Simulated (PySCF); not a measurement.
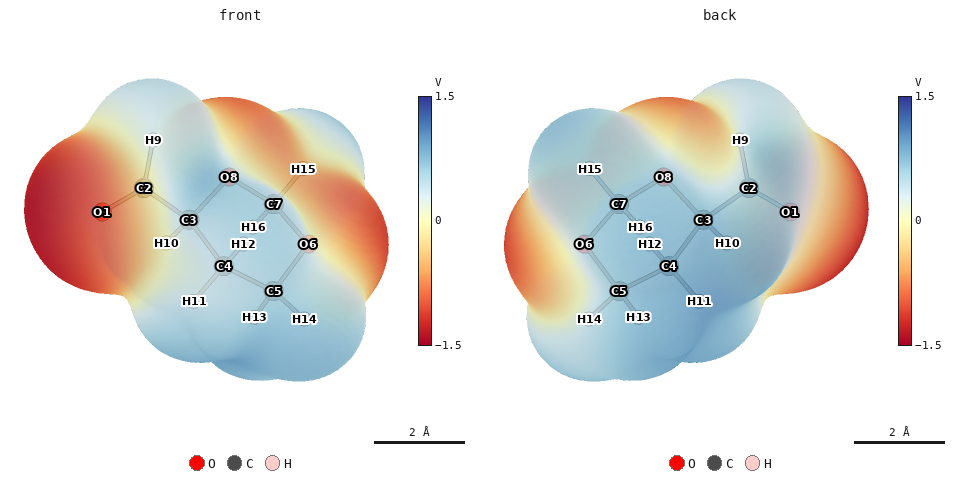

The picture shows: C5H8O3. The electrostatic potential painted on the density surface at 0.001 e/bohr³, seen from the front and from behind; red is negative and blue positive.

Geometry: GFN2-xTB.

Level of theory: KT3/pcSseg-1, SCF density, in a tetrahydrofuran solvent model, non-relativistic in PySCF.

```json
{"atom": "O", "x (Å)": "3.0667", "y (Å)": "-0.3696", "z (Å)": "0.6542"}
{"atom": "C", "x (Å)": "2.2861", "y (Å)": "0.2726", "z (Å)": "0.0136"}
{"atom": "C", "x (Å)": "0.7967", "y (Å)": "0.3014", "z (Å)": "0.2604"}
{"atom": "C", "x (Å)": "0.1852", "y (Å)": "-1.0951", "z (Å)": "0.0465"}
{"atom": "C", "x (Å)": "-1.3344", "y (Å)": "-0.9555", "z (Å)": "0.1519"}
{"atom": "O", "x (Å)": "-1.7984", "y (Å)": "0.0500", "z (Å)": "-0.7287"}
{"atom": "C", "x (Å)": "-1.1831", "y (Å)": "1.2716", "z (Å)": "-0.4722"}
{"atom": "O", "x (Å)": "0.2064", "y (Å)": "1.2356", "z (Å)": "-0.6237"}
{"atom": "H", "x (Å)": "2.5882", "y (Å)": "0.9011", "z (Å)": "-0.8421"}
{"atom": "H", "x (Å)": "0.6138", "y (Å)": "0.6113", "z (Å)": "1.3060"}
{"atom": "H", "x (Å)": "0.5724", "y (Å)": "-1.7913", "z (Å)": "0.7882"}
{"atom": "H", "x (Å)": "0.4469", "y (Å)": "-1.4442", "z (Å)": "-0.9537"}
{"atom": "H", "x (Å)": "-1.6165", "y (Å)": "-0.7002", "z (Å)": "1.1859"}
{"atom": "H", "x (Å)": "-1.8421", "y (Å)": "-1.8739", "z (Å)": "-0.1452"}
{"atom": "H", "x (Å)": "-1.5615", "y (Å)": "1.9832", "z (Å)": "-1.2082"}
{"atom": "H", "x (Å)": "-1.4340", "y (Å)": "1.6119", "z (Å)": "0.5557"}
```

### Describe the electrostatic potential map.

The most negative region (about −1.4 V) lies over O1, the most positive (about +1.0 V) over C4, H10 and H13. O1 is a likely acceptor of a hydrogen bond.

The KT3/pcSseg-1 NMR shielding run behind this (16 atoms in its input) took 26 s (wall time) on one thread of Arm Neoverse V1, with a peak memory of 0.7 GiB. The host was shared with other jobs, which can slow a run.
